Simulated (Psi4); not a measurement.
Property calculation, with input and output: CH₄ClGa

System: CH₄ClGa, SMILES [CH3][GaH][Cl].
Method: BP86/cc-pVTZ, RKS (Psi4 1.11).

The geometry comes from this level: PBE0-D4/def2-TZVP.

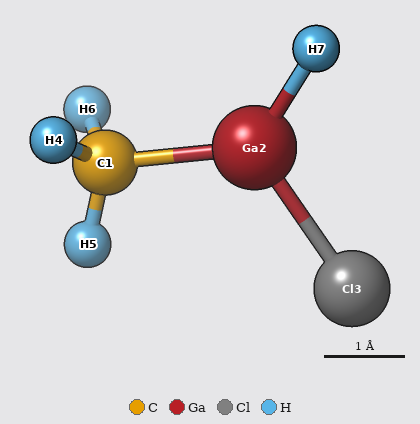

Fig. 1: The structure as given in the input (ball-and-stick view, seen at a tilt; atoms are numbered from 1 in the order of the input). Sticks mark near contacts. Bond lengths as drawn: Cl–Ga 2.16 Å, C–Ga 1.95 Å, C–H 1.09 Å and Ga–H 1.56 Å.

**Input file (run.py)**
```python
import psi4

psi4.set_memory('1600 MB')
psi4.set_num_threads(1)
psi4.core.set_output_file('ch4clga.out', False)

molecule = psi4.geometry("""
0 1
C     -0.730500     0.588300    -0.200700
Ga     0.846300    -0.538100     0.035700
Cl     0.865000    -1.794800     1.792800
H     -0.435900     1.637200    -0.283800
H     -1.418300     0.473600     0.636300
H     -1.245900     0.318700    -1.126000
H      2.119300    -0.684800    -0.854300
units angstrom
symmetry c1
""")

psi4.set_options({
    'basis': 'cc-pVTZ',
    'puream': True,
    'scf_type': 'cd',
    'dft_radial_points': 99,
    'dft_spherical_points': 590,
    'cholesky_tolerance': 0.001,
})

e_tot, wfn = psi4.energy('bp86', return_wfn=True)
psi4.oeprop(wfn, 'DIPOLE', 'QUADRUPOLE', 'MULLIKEN_CHARGES', 'LOWDIN_CHARGES', title='BP86')
print(f'bp86 energy: {e_tot:.10f} Eh')
```

Run on 1 thread of Intel Xeon (Granite Rapids), 64 GiB of memory available, shared host.

Run as:
```bash
python run.py
```

**What the program printed**
```
=> Loading Basis Set <=

    Name: CC-PVTZ
    Role: ORBITAL
    Keyword: BASIS

         ---------------------------------------------------------
                                   SCF
                              RKS Reference
                        1 Threads,   1525 MiB Core
         ---------------------------------------------------------

  ==> Geometry <==

    Molecular point group: c1
    Full point group: C1

    Geometry (in Angstrom), charge = 0, multiplicity = 1:

       Center              X                  Y                   Z               Mass
    ------------   -----------------  -----------------  -----------------  -----------------
         C           -1.387784288002     1.347378125775    -0.710214233138    12.000000000000
         GA           0.189015711998     0.220978125775    -0.473814233138    68.925573500000
         CL           0.207715711998    -1.035721874225     1.283285766862    34.968852682000
         H           -1.093184288002     2.396278125775    -0.793314233138     1.007825032230
         H           -2.075584288002     1.232678125775     0.126785766862     1.007825032230
         H           -1.903184288002     1.077778125775    -1.635514233138     1.007825032230
         H            1.462015711998     0.074278125775    -1.363814233138     1.007825032230

  Running in c1 symmetry.

  Rotational constants: A =      0.46309  B =      0.10596  C =      0.08764 [cm^-1]
  Rotational constants: A =  13883.17485  B =   3176.73605  C =   2627.23176 [MHz]
  Nuclear repulsion =  245.643998609539153

  Charge       = 0
  Multiplicity = 1
  Electrons    = 58
  Nalpha       = 29
  Nbeta        = 29

  ==> Algorithm <==

  SCF Algorithm Type is CD.
  DIIS enabled.
  MOM disabled.
  Fractional occupation disabled.
  Guess Type is SAD.
  Energy threshold   = 1.00e-06
  Density threshold  = 1.00e-06
  Integral threshold = 1.00e-12

  ==> Primary Basis <==

  Basis Set: CC-PVTZ
    Blend: CC-PVTZ
    Number of shells: 61
    Number of basis functions: 163
    Number of Cartesian functions: 183
    Spherical Harmonics?: true
    Max angular momentum: 3

  ==> DFT Potential <==

   => LibXC <=

    Version 7.1.2

   => Composite Functional: BP86 <=

    BP86 GGA Exchange-Correlation Functional

    Deriv               =              1
    GGA                 =           TRUE
    Meta                =          FALSE

    Exchange Hybrid     =          FALSE
    MP2 Hybrid          =          FALSE

   => Exchange Functionals <=

    1.0000     XC_GGA_X_B88

   => Correlation Functionals <=

    1.0000     XC_GGA_C_P86

   => LibXC Density Thresholds  <==

    XC_GGA_C_P86:  1.00E-15
    XC_GGA_X_B88:  1.00E-15

   => Molecular Quadrature <=

    Radial Scheme          =       TREUTLER
    Pruning Scheme         =           NONE
    Nuclear Scheme         =       TREUTLER

    Blocking Scheme        =         OCTREE
    BS radius alpha        =              1
    Pruning alpha          =              1
    Radial Points          =             99
    Spherical Points       =            590
    Total Points           =         388674
    Total Blocks           =           2811
    Max Points             =            256
    Max Functions          =            163
    Weights Tolerance      =       1.00E-15

  ==> Integral Setup <==
```

**Standard output**
```
RuntimeError:
Fatal Error: Disk algorithm for CD JK not implemented.
```

**What the run reported**

| quantity | value |
| --- | --- |
| outcome | refused by the program |

**What went wrong**

The program refused the input: “Fatal Error: Disk algorithm for CD JK not implemented.”

Run time: the Psi4 run behind this (7 atoms in its input) lasted 2.4 s of wall time on one thread of Intel Xeon 6975P-C (Granite Rapids). The machine was shared with other jobs, which can slow a run.
